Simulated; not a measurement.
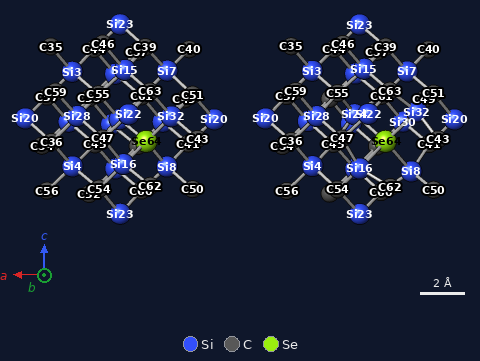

Two geometries of a defect cell of composition Si32C31Se (cell charge −1), drawn at one scale. One is the start of a relaxation, the other its converged end. Style: ball-and-stick. Shown: the atoms within 5.0 Å of the atom that moves most (axes of the cell of the calculation (origin shifted)), from a free direction.

Level of theory: DFT, PBEsol, PAW, plane waves. (plane-wave cutoff 420 eV; k-point mesh 1 × 1 × 1; mesh shifted by (0.25, 0.25, 0.25); collinear spin; atoms relaxed in a fixed cell; force threshold 0.03 eV/Å; at most 80 steps)

**Which one is relaxed?**

The right one is the relaxed one. After 5 geometry steps the energy has fallen by 9.007 eV per cell of the calculation. Largest force component: 8.1 eV/Å at the start, 0.015 eV/Å at the end. The largest move is that of a Si atom, 0.40 Å along [1 −1 1]. Largest moves by element: Si 0.40 Å, C 0.09 Å, Se 0.03 Å. The cell doesn't change. Some distances before and after: Si–Si 3.082 → 3.728 Å, Si–Si 3.082 → 3.703 Å, Si–Si 3.103 → 3.707 Å, Se–Si 1.876 → 2.277 Å. Among the angles between lasting bonds that change: Si–C–Si 110.1° → 97.2°, C–Si–Se 110.0° → 97.9°, Si–C–Si 108.6° → 97.6°. Cost: 65 s on 7 threads of Arm Neoverse-V2, peak memory 1.9 GiB.

Limits of the set-up: the cell is charged, on a uniform background, and energies carry no finite-size correction.
